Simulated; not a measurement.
A series of calculations on SiH₆O

Part 1: Relaxation

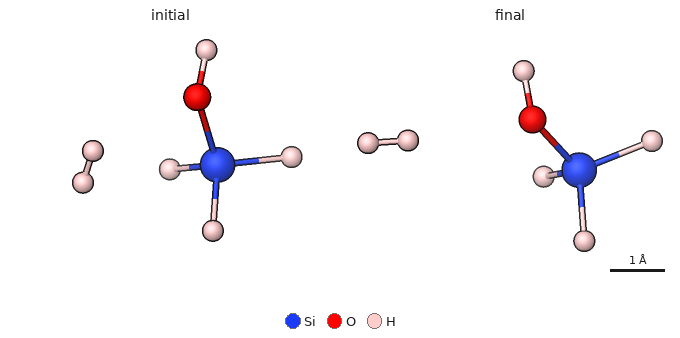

The structure of SiH₆O before (left) and after (right) a relaxation, at one scale.

A ball-and-stick model, seen at a tilt.

The run was meant to prepare an end point of a later path (reaction) calculation, from a guessed geometry; whether the relaxed structure still is that end point isn't judged here.

All numbers below come from an electronic-structure code, RKS B3LYP-D4/def2-SVP. Set-up: no spin polarisation; force threshold 0.03 eV/Å; at most 50 steps.

### Summarise the run.

The atom that moves furthest after the best rigid fit is an H atom (1.49 Å). By element the largest moves are H 1.49 Å, Si 0.47 Å, O 0.46 Å. Some distances before and after: H–H 0.718 → 0.763 Å, O–Si 1.678 → 1.674 Å. The energy falls by 17.6 kJ/mol in 15 accepted moves (16 points after the start). Largest force component: 1.5 eV/Å at the start, 0.017 eV/Å at the end. The line search rejected the trial step at point 7 of the run, counted from 0. The forces were under the threshold at step 9 (counted from 0), but the run went on from there. Cost: 22 s on 1 thread of Arm Neoverse V2, with other jobs on the host, peak memory 0.11 GiB.

Limits of the set-up: the start holds two separate molecules, 2.2 Å apart at their closest, whose relative position is a soft coordinate.

Part 2: Relaxation

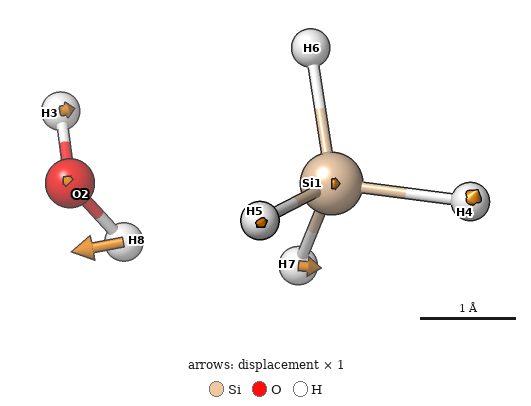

This is a relaxation of SiH₆O. The starting structure is drawn; orange arrows show the displacements, at their true length. The two geometries are superimposed by the best rigid fit.

Style: ball-and-stick. Shown at a tilt.

The run was meant to prepare an end point of a later path (reaction) calculation, from a guessed geometry; whether the relaxed structure still is that end point isn't judged here.

Theory: RKS B3LYP-D4/def2-SVP. (no spin polarisation; force threshold 0.03 eV/Å; at most 50 steps)

> Describe the change and its energy.

The largest move after the best rigid fit is that of H8, 0.58 Å. By element the largest moves are H 0.58 Å, O 0.11 Å, Si 0.10 Å. Near-neighbour distances that change, for instance: Si1–H7 1.473 → 1.491 Å, O2–H8 0.985 → 0.968 Å. After 7 accepted moves (10 points after the start) the energy has fallen by 1.75 kcal/mol. Largest force component: 0.79 eV/Å at the start, 0.024 eV/Å at the end. The line search rejected the trial steps at points 2, 7, 9 of the run, counted from 0. The forces were under the threshold at step 8 (counted from 0), but the run went on from there.

Part 3: Path

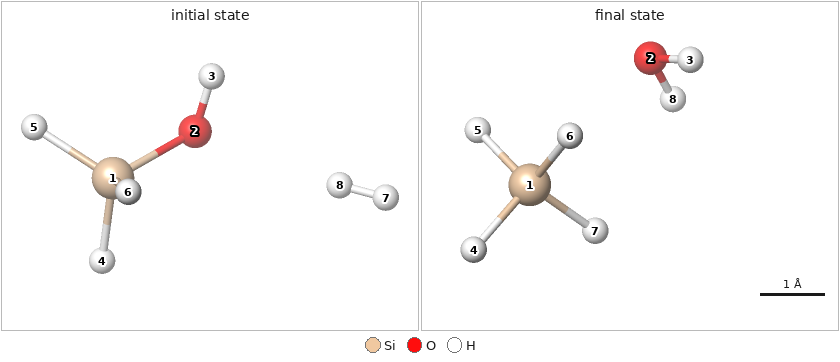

The two relaxed end points of a path for SiH6O, made up at the start of SiH4O and H₂. The picture is a ball-and-stick view, seen from a free direction.

These are results of an electronic-structure code, RKS B3LYP-D4/def2-SVP, not measurements.

Run with 9 movable images; climbing image; force threshold 0.03 eV/Å; iteration limit 60.

Start:
```xyz
8

Si   -0.3316    0.4759   -0.1905
O     0.0645   -0.0349    1.3531
H    -0.6588   -0.2843    1.9412
H     0.9557    0.7861   -0.8627
H    -1.1887    1.7004   -0.1611
H    -1.0622   -0.5790   -0.9575
H     1.6284   -2.7552    2.0100
H     1.3230   -2.0783    1.8354
```

End:
```xyz
8

Si    0.3500    0.0837   -0.4228
O    -0.4892   -0.6815    2.4143
H    -0.9659   -1.4769    2.1382
H     0.7932    0.4019   -1.8151
H     0.2768    1.3490    0.3519
H    -0.9793   -0.5821   -0.5092
H     1.3559   -0.8481    0.1639
H     0.3889   -1.0154    2.6468
```

Predict the minimum-energy path and its barrier.

Answer. The highest point, image 6, lies 2.15 eV above the start and 1.67 eV above the end; the end is at +0.48 eV relative to the start. Breaking: H7–H8 (0.76 → 1.16 at the top → 2.67 Å), Si1–O2 (1.67 → 1.90 at the top → 3.06 Å). Forming: O2–H8 (2.45 → 1.12 at the top → 0.97 Å), Si1–H7 (4.37 → 1.79 at the top → 1.49 Å). The band converged in 24 iterations, with a climbing image at the top.

Energies of the converged images:

```
image  path (Å)  E (eV)
    0      0.00   0.000
    1      0.59   0.003
    2      1.18   0.012
    3      1.77   0.040
    4      2.35   0.226
    5      2.94   0.979
    6      3.53   2.149
    7      4.70   0.852
    8      5.87   0.599
    9      7.04   0.553
   10      8.21   0.475
```

The geometry at the top of the path:

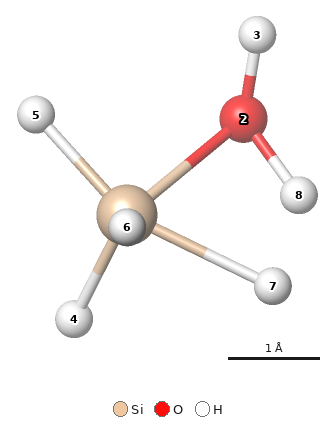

Limits of the set-up: the start holds two separate molecules, 2.4 Å apart at their closest, whose relative position is a soft coordinate.

Cost: 4.3 min on 1 thread of Arm Neoverse V2, with other jobs on the host, peak memory 0.12 GiB.
